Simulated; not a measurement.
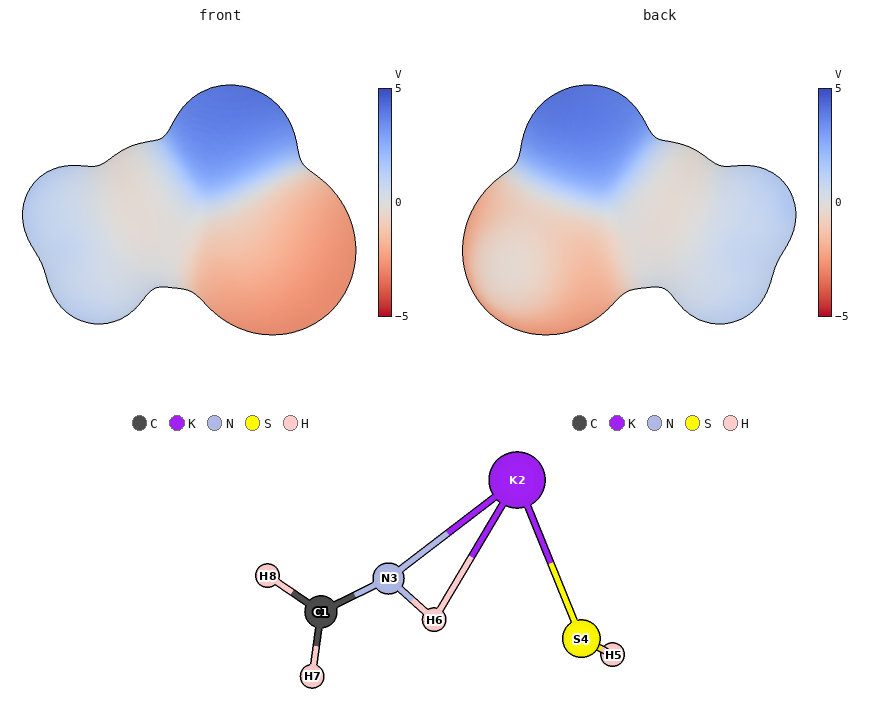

CH4KNS. The molecular electrostatic potential painted on the density surface at 0.002 e/bohr³, seen from the front and from behind; red is negative and blue positive. The bare structure is drawn below in the same view.

Geometry: B3LYP/6-31G*.

Level of theory: isolated molecule in a Gaussian basis; Kohn-Sham density functional theory, functional PBE0.

The calculation's input:

```
crystal:
  periodic: [false, false, false]
  atoms:
    - symbol: C
      position_ang: [0.189825, 0.736251, 3.354768]
    - symbol: K
      position_ang: [-2.251151, 2.891528, 1.057942]
    - symbol: "N"
      position_ang: [-0.587365, 1.291054, 2.516613]
    - symbol: S
      position_ang: [-1.864095, 0.529888, -0.582578]
    - symbol: H
      position_ang: [-3.010411, -0.162913, -0.380351]
    - symbol: H
      position_ang: [-0.769859, 0.683491, 1.693773]
    - symbol: H
      position_ang: [0.616934, -0.264791, 3.220422]
    - symbol: H
      position_ang: [0.466689, 1.263301, 4.271947]
basis:
  gaussian: {orbitals: def2-TZVPD}
magnetization: {spin_polarized: false, initial_magnetization: 0}
hamiltonian: {xc: pbe0}
output: {forces: true, orbitals: {seedname: orbitals}}
```

Command:

```sh
dft run input.yaml --threads 2 --pin off --max-ram 4350MiB --events-out events.jsonl --progress --plain --runs-dir runs
```

Q: Describe the electrostatic potential map.

A: The most negative region (about −2.7 V, or −62 kcal/mol for a unit charge) lies over S4, the most positive (about +4.0 V, or +92 kcal/mol for a unit charge) over K2.

Timing: the run behind this (8 atoms in its input) needed 6.3 s (wall time) on 2 threads of Arm Neoverse V1. The host was shared with other jobs. The program was a development build.
